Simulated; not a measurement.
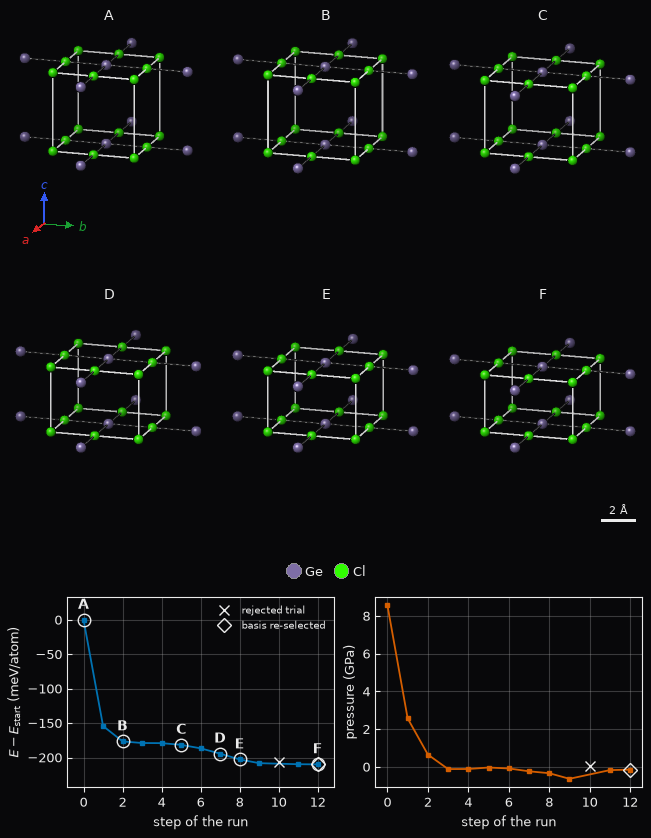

Frames of a relaxation of crystalline GeCl$_{3}$ (a generated structure, set up in P4/mmm) (coarse preliminary run), marked on the history of the run. The picture is a ball-and-stick view of the cell of the calculation, seen slightly off an axis.

Level of theory: DFT PBE, scalar-relativistic, plane waves, PAW.

Input file:
```yaml
crystal:
  lattice:
    - [5.04014739, 0.0, 0.0]
    - [0.0, 5.04014739, 0.0]
    - [0.0, 0.0, 4.82899669]
  atoms:
    - { symbol: Ge, position: [0.5, 0.5, 0.0] }
    - { symbol: Cl, position: [0.0, 0.5, 0.0] }
    - { symbol: Cl, position: [0.5, 0.0, 0.0] }
    - { symbol: Cl, position: [0.0, 0.0, 0.0] }
basis:
  ecutwfc: 420
kpoints:
  mp_grid: { grid: [4, 4, 4] }
hamiltonian:
  xc: pbe
scf:
  occupations: { method: gaussian, width: 0.1 }
  lower_state_search: "off"
output:
  forces: true
  stress: true
  eigenvalues: true
relax:
  adjacent_minimum: "off"
  f_tol: 0.04
  max_steps: 70
  cell: { stress_tol: 0.4 }
```

Run as
```bash
dft run input.yaml --threads 1 --pin off --max-ram 2560MiB --backend cpu --events-out ev --progress --plain --runs-dir out
```

What happens along the run?

Answer. No atom moves by more than 0.005 Å relative to the cell. Cell: a = b 5.040 → 5.442 Å (+8.0 %), c 4.829 → 3.508 Å (−27.4 %). Volume −15.3 %. Near-neighbour distances that change, for instance: Ge1–Cl2 2.520 → 2.721 Å. The space group stays P4/mmm (No. 123). Over 10 accepted moves (12 points after the start) the energy falls by 210 meV per atom. All forces vanish by symmetry, so only the cell relaxes. The pressure goes from 8.56 to −0.15 GPa. The line search rejected the trial step at point 10 of the run, counted from 0. The SCF was repeated once at an unchanged geometry on a basis and grid sized afresh for the cell, which shifted the energy by 0.2 meV per atom at most. Cost: 38 s on 1 thread of Arm Neoverse V2 (shared host), peak memory 0.37 GiB. Energy changes below include the shifts from bases selected anew. From step 0 to 2: volume +13.7 %, energy −177 meV per atom. From step 2 to 5: volume −5.3 %, energy −5.0 meV per atom. From step 5 to 7: volume −10.6 %, energy −12.8 meV per atom. From step 7 to 8: volume −5.8 %, energy −8.5 meV per atom. From step 8 to 12: volume −6.6 %, energy −7.1 meV per atom.

```csv
step,"E − E(0), meV/atom","pressure, GPa","volume, Å³/atom",note
0,0.00,8.56,30.668,
1,-154.22,2.57,33.610,
2,-176.55,0.65,34.883,
3,-178.89,-0.11,35.104,
4,-179.07,-0.11,34.906,
5,-181.56,-0.03,33.022,
6,-186.62,-0.08,31.226,
7,-194.32,-0.23,29.516,
8,-202.78,-0.33,27.807,
9,-208.17,-0.63,26.655,
10,-205.90,0.03,24.886,rejected
11,-209.70,-0.17,25.973,
12,-209.88,-0.15,25.973,"same geometry, new basis"
```

Limits of the set-up: an odd number of electrons was run without spin polarisation, which fails if the electron would localise.
